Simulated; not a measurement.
System: SrBeI₄, space group P2/m, 6 atoms in the cell, CaPbI4-10 type type.

```cif
data_structure
_symmetry_space_group_name_H-M 'P2/m'
_symmetry_Int_Tables_number 10
_cell_length_a 6.7651
_cell_length_b 4.1392
_cell_length_c 7.8115
_cell_angle_alpha 90.000
_cell_angle_beta 92.357
_cell_angle_gamma 90.000
_cell_volume 218.55
loop_
_atom_site_label
_atom_site_type_symbol
_atom_site_symmetry_multiplicity
_atom_site_Wyckoff_symbol
_atom_site_fract_x
_atom_site_fract_y
_atom_site_fract_z
_atom_site_occupancy
Sr1 Sr 1 f 0.00000 0.50000 0.50000 1
Be1 Be 1 a 0.00000 0.00000 0.00000 1
I1 I 2 m 0.26116 0.00000 0.28951 1
I2 I 2 n 0.22528 0.50000 0.87301 1
```

DFT, r2SCAN+rVV10, plane waves, PAW, no spin polarisation, 4×8×4 k mesh, 500 eV cutoff, Fermi-Dirac smearing of 0.03 eV.

Predict the main features of the density of states.

There is a gap; over the k points computed it is 2.72 eV. The upper group of valence states starts about 4.5 eV under the valence-band top, with a gap beneath it; it holds about 24 electrons a cell. Within the window shown, the tallest peak of the filled states lies 0.9 eV under the valence-band top, at about 11 states per eV and cell.

Spin-orbit coupling is left out, which matters for I.

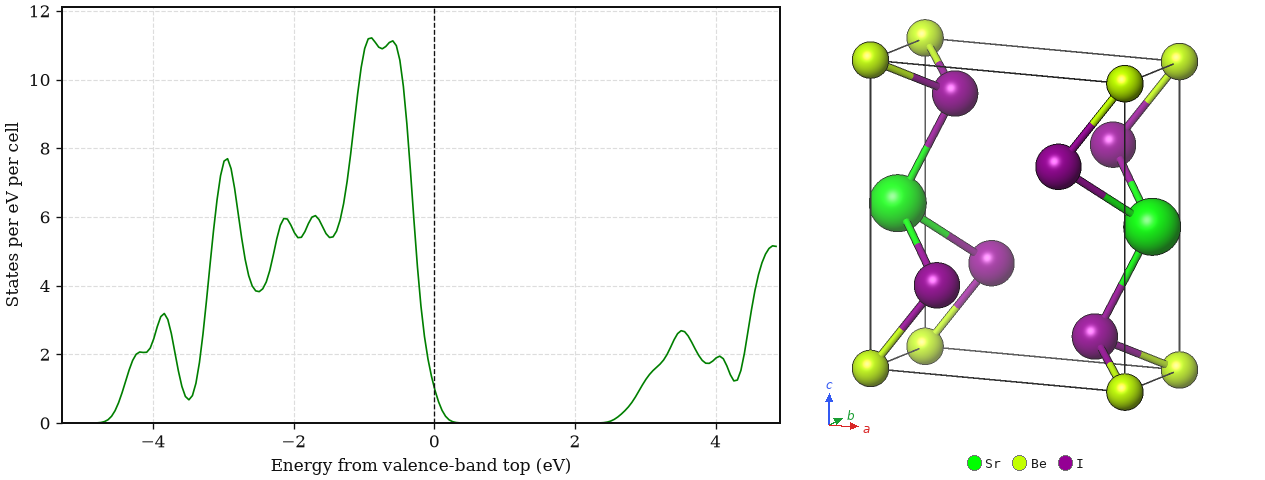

Density of states, beside the structure. Energies are counted from the top of the valence band. The curve is built from the levels of the k mesh with Gaussians 0.3 eV wide, which also blur the band edges.

The r2SCAN+rVV10 single point behind this (6 atoms in its input) took 54 s on 2 threads of Arm Neoverse V2. Launch command: `dft run input.yaml --threads 2 --pin off --max-ram 2211MiB --backend cpu --events-out ev --progress --plain --runs-dir out`. The host was shared with other jobs. The program was a development build.
